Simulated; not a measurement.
**C12H10N2Ti (charge +1): geometry relaxation (part 2 of 2)**

Continued. System: C12H10N2Ti (TiCp2(CN)2), charge +1, multiplicity 2. Method: UKS PBE-D4/def2-SVP. The geometry: PBE-D4/def2-SVP start.

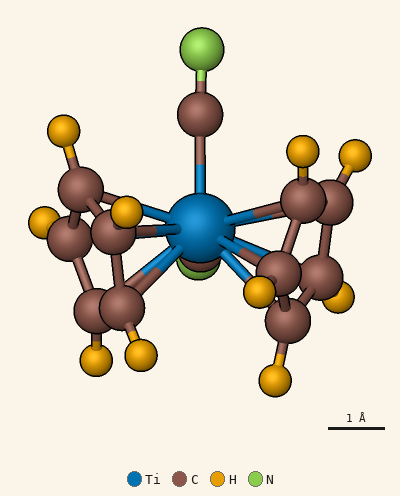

Fig. 1: The geometry at step 7 of the log (ball-and-stick view, seen at a tilt).

### Trajectory as extended XYZ, continued
```
25
Properties=species:S:1:pos:R:3:forces:R:3 step=3 energy=-38655.63748
Ti    0.3819    0.0434   -0.0007    0.0765   0.0090   0.0001
C    -1.5318    0.2709    1.4109   -0.0962   0.1043  -0.0172
C    -0.5433    1.1778    1.8779    0.0392  -0.0349   0.0280
C     0.5646    0.4056    2.3471    0.0430   0.1976   0.0155
C     0.2713   -0.9893    2.1269   -0.0923  -0.1782  -0.0320
C    -1.0161   -1.0728    1.5402    0.1267  -0.1014   0.0870
H    -2.5421    0.5413    1.0727    0.0499  -0.0271   0.0182
H    -0.6169    2.2731    1.9021   -0.0033  -0.0254  -0.0064
H     1.4842    0.8082    2.7994   -0.0679  -0.0450  -0.0316
H     0.9099   -1.8341    2.4187   -0.0245   0.0611  -0.0144
H    -1.5535   -2.0007    1.3028    0.0043   0.0346  -0.0055
C    -1.4185   -0.6391   -1.4116   -0.0597  -0.1290   0.0122
C    -0.2380   -1.2646   -1.8921    0.0196   0.0389  -0.0227
C     0.6399   -0.2343   -2.3543    0.0901  -0.1626  -0.0173
C     0.0094    1.0403   -2.1166   -0.1246   0.1355   0.0315
C    -1.2556    0.7929   -1.5280    0.0912   0.1336  -0.0849
H    -2.3269   -1.1570   -1.0733    0.0390   0.0382  -0.0164
H    -0.0362   -2.3432   -1.9304   -0.0085   0.0240   0.0064
H     1.6298   -0.3892   -2.8110   -0.0762   0.0242   0.0321
H     0.4170    2.0209   -2.3969   -0.0078  -0.0616   0.0138
H    -2.0080    1.5542   -1.2821    0.0129  -0.0326   0.0051
C     1.6129    1.6880   -0.0082    0.0071   0.0501   0.0079
N     2.3443    2.6235    0.0183   -0.0220  -0.0591   0.0017
C     1.9491   -1.2846    0.0083    0.0184  -0.0457  -0.0090
N     2.8727   -2.0311   -0.0201   -0.0347   0.0513  -0.0020
25
Properties=species:S:1:pos:R:3:forces:R:3 step=4 energy=-38655.64043
Ti    0.3820    0.0435   -0.0006   -0.0023  -0.0005   0.0001
C    -1.5345    0.2646    1.4153   -0.0398   0.0143  -0.0200
C    -0.5491    1.1760    1.8792    0.0177  -0.0250   0.0000
C     0.5625    0.4109    2.3458    0.0149   0.0613   0.0022
C     0.2733   -0.9892    2.1307   -0.0088  -0.0389  -0.0179
C    -1.0122   -1.0788    1.5484    0.0334  -0.0171   0.0157
H    -2.5449    0.5287    1.0766    0.0118  -0.0142   0.0074
H    -0.6264    2.2707    1.8980   -0.0063  -0.0069   0.0017
H     1.4804    0.8164    2.7941   -0.0123  -0.0177   0.0001
H     0.9178   -1.8284    2.4200    0.0003   0.0227   0.0050
H    -1.5453   -2.0079    1.3088   -0.0084   0.0147  -0.0032
C    -1.4226   -0.6337   -1.4160   -0.0320  -0.0244   0.0179
C    -0.2440   -1.2643   -1.8930    0.0086   0.0269   0.0014
C     0.6395   -0.2397   -2.3527    0.0294  -0.0511  -0.0030
C     0.0116    1.0406   -2.1203   -0.0163   0.0312   0.0181
C    -1.2534    0.7997   -1.5362    0.0265   0.0265  -0.0142
H    -2.3328   -1.1456   -1.0769    0.0070   0.0171  -0.0072
H    -0.0457   -2.3432   -1.9258   -0.0069   0.0055  -0.0021
H     1.6285   -0.3981   -2.8052   -0.0160   0.0124   0.0004
H     0.4264    2.0175   -2.3979    0.0050  -0.0209  -0.0057
H    -2.0020    1.5633   -1.2883   -0.0044  -0.0164   0.0032
C     1.6136    1.6849   -0.0024    0.0005   0.0325  -0.0003
N     2.3511    2.6151    0.0281   -0.0019  -0.0248   0.0011
C     1.9490   -1.2814    0.0017    0.0083  -0.0303   0.0006
N     2.8770   -2.0215   -0.0312   -0.0078   0.0230  -0.0013
25
Properties=species:S:1:pos:R:3:forces:R:3 step=5 energy=-38655.64165
Ti    0.3829    0.0436   -0.0006   -0.0232  -0.0029   0.0001
C    -1.5371    0.2531    1.4133    0.0060  -0.0324   0.0069
C    -0.5582    1.1718    1.8771    0.0069  -0.0101  -0.0073
C     0.5590    0.4168    2.3442   -0.0178  -0.0085  -0.0056
C     0.2794   -0.9874    2.1315    0.0150   0.0278  -0.0010
C    -1.0048   -1.0869    1.5504   -0.0058   0.0213  -0.0126
H    -2.5493    0.5080    1.0748   -0.0066  -0.0031   0.0010
H    -0.6444    2.2656    1.8948   -0.0042   0.0031  -0.0006
H     1.4725    0.8277    2.7941    0.0131   0.0002   0.0081
H     0.9307   -1.8196    2.4232    0.0097  -0.0006   0.0090
H    -1.5323   -2.0188    1.3105   -0.0077  -0.0004  -0.0048
C    -1.4280   -0.6232   -1.4142   -0.0022   0.0329  -0.0053
C    -0.2537   -1.2625   -1.8908    0.0054   0.0117   0.0063
C     0.6377   -0.2461   -2.3510   -0.0198   0.0013   0.0047
C     0.0180    1.0404   -2.1211    0.0202  -0.0215   0.0021
C    -1.2482    0.8096   -1.5381    0.0007  -0.0213   0.0112
H    -2.3423   -1.1266   -1.0753   -0.0071   0.0018  -0.0011
H    -0.0640   -2.3428   -1.9226   -0.0026  -0.0040   0.0004
H     1.6240   -0.4109   -2.8050    0.0127   0.0024  -0.0077
H     0.4409    2.0123   -2.4014    0.0085   0.0029  -0.0087
H    -1.9921    1.5771   -1.2898   -0.0074  -0.0015   0.0048
C     1.6156    1.6835    0.0001   -0.0065   0.0157   0.0001
N     2.3594    2.6083    0.0326    0.0080  -0.0040   0.0011
C     1.9506   -1.2795   -0.0008   -0.0019  -0.0160   0.0003
N     2.8833   -2.0133   -0.0360    0.0065   0.0053  -0.0013
25
Properties=species:S:1:pos:R:3:forces:R:3 step=6 energy=-38655.64348
Ti    0.3815    0.0435   -0.0006   -0.0307  -0.0039  -0.0004
C    -1.5435    0.2226    1.4144    0.0579  -0.0788   0.0110
C    -0.5801    1.1616    1.8720   -0.0081   0.0146   0.0002
C     0.5510    0.4311    2.3417   -0.0397  -0.0722  -0.0218
C     0.2970   -0.9809    2.1348    0.0375   0.0795   0.0162
C    -0.9847   -1.1067    1.5547   -0.0544   0.0542  -0.0270
H    -2.5613    0.4552    1.0777   -0.0131   0.0096  -0.0039
H    -0.6877    2.2537    1.8847   -0.0014   0.0006   0.0008
H     1.4564    0.8578    2.7921    0.0220   0.0173   0.0095
H     0.9655   -1.7971    2.4321    0.0057  -0.0154   0.0050
H    -1.4966   -2.0470    1.3139    0.0036  -0.0110  -0.0012
C    -1.4416   -0.5953   -1.4151    0.0321   0.0914  -0.0080
C    -0.2772   -1.2582   -1.8856    0.0004  -0.0129  -0.0033
C     0.6338   -0.2619   -2.3486   -0.0561   0.0504   0.0230
C     0.0371    1.0386   -2.1244    0.0511  -0.0606  -0.0160
C    -1.2335    0.8338   -1.5423   -0.0348  -0.0668   0.0256
H    -2.3670   -1.0784   -1.0779   -0.0091  -0.0120   0.0027
H    -0.1084   -2.3422   -1.9124   -0.0014  -0.0014  -0.0003
H     1.6163   -0.4444   -2.8030    0.0252  -0.0104  -0.0095
H     0.4804    1.9994   -2.4104    0.0014   0.0149  -0.0048
H    -1.9643    1.6135   -1.2930    0.0007   0.0115   0.0016
C     1.6152    1.6825    0.0068   -0.0008   0.0000  -0.0010
N     2.3702    2.5978    0.0444    0.0052   0.0080   0.0008
C     1.9502   -1.2783   -0.0077   -0.0006   0.0007   0.0017
N     2.8913   -2.0008   -0.0484    0.0073  -0.0073  -0.0009
25
Properties=species:S:1:pos:R:3:forces:R:3 step=7 energy=-38655.64504
Ti    0.3820    0.0434   -0.0006   -0.0332  -0.0036   0.0003
C    -1.5506    0.1731    1.4103    0.0634  -0.0798   0.0321
C    -0.6154    1.1446    1.8639    0.0001   0.0187  -0.0060
C     0.5369    0.4518    2.3377   -0.0499  -0.0807  -0.0197
C     0.3245   -0.9698    2.1401    0.0274   0.0788   0.0175
C    -0.9528   -1.1374    1.5583   -0.0525   0.0640  -0.0229
H    -2.5760    0.3728    1.0728    0.0123   0.0133   0.0098
H    -0.7574    2.2336    1.8709    0.0054  -0.0248  -0.0025
H     1.4289    0.9059    2.7894   -0.0005   0.0163  -0.0017
H     1.0174   -1.7628    2.4471   -0.0167  -0.0034  -0.0105
H    -1.4372   -2.0928    1.3168    0.0244   0.0004   0.0046
C    -1.4607   -0.5491   -1.4109    0.0371   0.0946  -0.0275
C    -0.3155   -1.2506   -1.8776    0.0098  -0.0137   0.0025
C     0.6257   -0.2858   -2.3449   -0.0683   0.0548   0.0206
C     0.0669    1.0346   -2.1300    0.0415  -0.0621  -0.0155
C    -1.2096    0.8718   -1.5455   -0.0307  -0.0771   0.0191
H    -2.4021   -1.0018   -1.0733    0.0169  -0.0097  -0.0109
H    -0.1806   -2.3403   -1.8984   -0.0019   0.0242   0.0036
H     1.6021   -0.4986   -2.8004    0.0027  -0.0139   0.0018
H     0.5396    1.9791   -2.4262   -0.0162  -0.0026   0.0103
H    -1.9174    1.6730   -1.2951    0.0237   0.0053  -0.0046
C     1.6160    1.6828    0.0162    0.0171  -0.0023   0.0015
N     2.3819    2.5890    0.0608   -0.0146   0.0008  -0.0010
C     1.9519   -1.2777   -0.0168    0.0156   0.0067  -0.0020
N     2.9014   -1.9891   -0.0646   -0.0129  -0.0046   0.0010
25
Properties=species:S:1:pos:R:3:forces:R:3 step=8 energy=-38655.64595
Ti    0.3751    0.0427   -0.0005   -0.0046  -0.0004  -0.0003
C    -1.5532    0.1536    1.4185    0.0335  -0.0540   0.0043
C    -0.6269    1.1379    1.8642    0.0000   0.0104   0.0017
C     0.5343    0.4594    2.3361   -0.0230  -0.0369  -0.0171
C     0.3379   -0.9643    2.1424    0.0153   0.0363   0.0133
C    -0.9401   -1.1483    1.5653   -0.0369   0.0410  -0.0198
H    -2.5826    0.3421    1.0862    0.0204   0.0075   0.0063
H    -0.7812    2.2254    1.8682    0.0044  -0.0286   0.0006
H     1.4227    0.9257    2.7835   -0.0141   0.0051  -0.0065
H     1.0409   -1.7495    2.4477   -0.0250   0.0081  -0.0074
H    -1.4123   -2.1103    1.3249    0.0223   0.0089   0.0072
C    -1.4680   -0.5307   -1.4188    0.0162   0.0621  -0.0021
C    -0.3282   -1.2472   -1.8774    0.0057  -0.0075  -0.0042
C     0.6254   -0.2944   -2.3431   -0.0314   0.0226   0.0172
C     0.0816    1.0324   -2.1326    0.0204  -0.0269  -0.0119
C    -1.1997    0.8856   -1.5527   -0.0231  -0.0500   0.0181
H    -2.4163   -0.9734   -1.0865    0.0228  -0.0020  -0.0071
H    -0.2058   -2.3386   -1.8947   -0.0037   0.0281   0.0005
H     1.6014   -0.5201   -2.7943   -0.0130  -0.0069   0.0067
H     0.5662    1.9716   -2.4277   -0.0213  -0.0150   0.0071
H    -1.8972    1.6965   -1.3036    0.0239  -0.0034  -0.0071
C     1.6095    1.6822    0.0188    0.0210  -0.0077   0.0038
N     2.3750    2.5887    0.0651   -0.0149   0.0015  -0.0008
C     1.9460   -1.2777   -0.0196    0.0184   0.0130  -0.0036
N     2.8954   -1.9892   -0.0696   -0.0132  -0.0052   0.0009
25
Properties=species:S:1:pos:R:3:forces:R:3 step=9 energy=-38655.64699
Ti    0.3785    0.0432   -0.0005   -0.0169  -0.0020  -0.0007
C    -1.5557    0.1210    1.4145   -0.0203   0.0149  -0.0226
C    -0.6488    1.1261    1.8563    0.0077  -0.0123   0.0083
C     0.5226    0.4714    2.3339    0.0212   0.0298   0.0027
C     0.3535   -0.9554    2.1460   -0.0016  -0.0225  -0.0111
C    -0.9190   -1.1660    1.5632    0.0094  -0.0160   0.0192
H    -2.5881    0.2923    1.0817    0.0221  -0.0033   0.0101
H    -0.8236    2.2102    1.8552    0.0000  -0.0194   0.0021
H     1.4004    0.9585    2.7815   -0.0272  -0.0149  -0.0084
H     1.0676   -1.7285    2.4566   -0.0149   0.0168  -0.0089
H    -1.3671   -2.1393    1.3212    0.0116   0.0223   0.0095
C    -1.4786   -0.4992   -1.4143   -0.0155  -0.0176   0.0190
C    -0.3528   -1.2418   -1.8689    0.0046   0.0130  -0.0073
C     0.6173   -0.3106   -2.3408    0.0280  -0.0230  -0.0005
C     0.1001    1.0268   -2.1367   -0.0072   0.0190   0.0100
C    -1.1827    0.9082   -1.5512    0.0036   0.0174  -0.0163
H    -2.4344   -0.9253   -1.0815    0.0210   0.0090  -0.0104
H    -0.2519   -2.3352   -1.8798   -0.0052   0.0200  -0.0020
H     1.5881   -0.5598   -2.7922   -0.0306   0.0077   0.0084
H     0.5992    1.9565   -2.4378   -0.0106  -0.0207   0.0080
H    -1.8592    1.7366   -1.3007    0.0174  -0.0192  -0.0096
C     1.6133    1.6823    0.0279    0.0223   0.0066  -0.0023
N     2.3726    2.5940    0.0797   -0.0201  -0.0104  -0.0023
C     1.9517   -1.2746   -0.0290    0.0223  -0.0006   0.0024
N     2.8968   -1.9915   -0.0844   -0.0210   0.0053   0.0026
25
Properties=species:S:1:pos:R:3:forces:R:3 step=10 energy=-38655.64740
Ti    0.3759    0.0430   -0.0006   -0.0039  -0.0001   0.0008
C    -1.5563    0.1030    1.4159   -0.0217   0.0150   0.0039
C    -0.6593    1.1178    1.8566    0.0141  -0.0074  -0.0036
C     0.5197    0.4766    2.3320    0.0078   0.0351   0.0079
C     0.3646   -0.9520    2.1466   -0.0165  -0.0253  -0.0041
C    -0.9073   -1.1765    1.5681    0.0184  -0.0169   0.0026
H    -2.5909    0.2646    1.0866    0.0085  -0.0052   0.0040
H    -0.8463    2.1994    1.8563    0.0000  -0.0044  -0.0026
H     1.3911    0.9735    2.7800   -0.0101  -0.0102  -0.0070
H     1.0857   -1.7179    2.4572   -0.0033   0.0083   0.0002
H    -1.3448   -2.1551    1.3294    0.0025   0.0115  -0.0010
C    -1.4841   -0.4815   -1.4159   -0.0158  -0.0188  -0.0035
C    -0.3656   -1.2369   -1.8686    0.0117   0.0093   0.0038
C     0.6158   -0.3178   -2.3387    0.0155  -0.0297  -0.0078
C     0.1121    1.0254   -2.1381   -0.0198   0.0176   0.0047
C    -1.1735    0.9215   -1.5564    0.0112   0.0206  -0.0036
H    -2.4448   -0.8981   -1.0867    0.0070   0.0073  -0.0038
H    -0.2778   -2.3310   -1.8795   -0.0012   0.0053   0.0026
H     1.5828   -0.5786   -2.7904   -0.0128   0.0070   0.0074
H     0.6202    1.9493   -2.4403   -0.0012  -0.0090   0.0003
H    -1.8405    1.7581   -1.3093    0.0060  -0.0111   0.0004
C     1.6117    1.6814    0.0256    0.0095  -0.0037   0.0096
N     2.3664    2.5967    0.0762   -0.0073   0.0005  -0.0015
C     1.9513   -1.2722   -0.0261    0.0078   0.0062  -0.0115
N     2.8936   -1.9928   -0.0799   -0.0063  -0.0022   0.0017
25
Properties=species:S:1:pos:R:3:forces:R:3 step=11 energy=-38655.64760
Ti    0.3737    0.0430   -0.0004    0.0041   0.0002  -0.0003
C    -1.5578    0.0901    1.4184   -0.0001   0.0108   0.0043
C    -0.6674    1.1129    1.8551   -0.0040  -0.0100  -0.0020
C     0.5170    0.4826    2.3303   -0.0010   0.0029   0.0031
C     0.3722   -0.9484    2.1483   -0.0084   0.0010  -0.0003
C    -0.8984   -1.1839    1.5717    0.0069  -0.0029  -0.0015
H    -2.5943    0.2435    1.0921   -0.0008  -0.0049  -0.0017
H    -0.8630    2.1928    1.8527   -0.0008   0.0019  -0.0021
H     1.3841    0.9869    2.7772    0.0010  -0.0050  -0.0008
H     1.0988   -1.7081    2.4602    0.0069   0.0016   0.0004
H    -1.3274   -2.1661    1.3342   -0.0039   0.0035  -0.0022
C    -1.4888   -0.4689   -1.4181    0.0029  -0.0092  -0.0041
C    -0.3749   -1.2346   -1.8660   -0.0064   0.0079   0.0019
C     0.6149   -0.3256   -2.3363   -0.0001  -0.0031  -0.0034
C     0.1212    1.0228   -2.1403   -0.0062  -0.0030   0.0006
C    -1.1660    0.9310   -1.5607    0.0041   0.0038   0.0015
H    -2.4537   -0.8772   -1.0918   -0.0018   0.0048   0.0018
H    -0.2965   -2.3293   -1.8739   -0.0001  -0.0012   0.0021
H     1.5796   -0.5954   -2.7865   -0.0011   0.0048   0.0011
H     0.6367    1.9416   -2.4444    0.0063  -0.0003  -0.0004
H    -1.8253    1.7737   -1.3153   -0.0022  -0.0047   0.0018
C     1.6107    1.6802    0.0327    0.0029  -0.0079  -0.0001
N     2.3619    2.5983    0.0864   -0.0004   0.0058  -0.0013
C     1.9513   -1.2692   -0.0341    0.0006   0.0090   0.0002
N     2.8914   -1.9924   -0.0915    0.0015  -0.0058   0.0017
```

### Summary

| quantity | value |
| --- | --- |
| outcome | converged |
| total energy | −38655.6477 eV |
| mean-field energy | −38654.7454 eV |
| dispersion energy | −0.9023 eV |
| ⟨S²⟩ | 0.754 |
| HOMO (either spin) | −11.03 eV |
| LUMO (either spin) | −10.67 eV |
| largest force (length of the vector) at the end | 0.012 eV/Å |
| hardware | 2 CPU threads and a GPU, shared host |
| wall time | 54 s (CPU time 44 s) |
| peak memory | 0.95 GiB |

Hardware used: one NVIDIA H100 GPU, with 2 threads of AMD EPYC 7R13. The machine and GPU were shared with other jobs. The program was a development build.
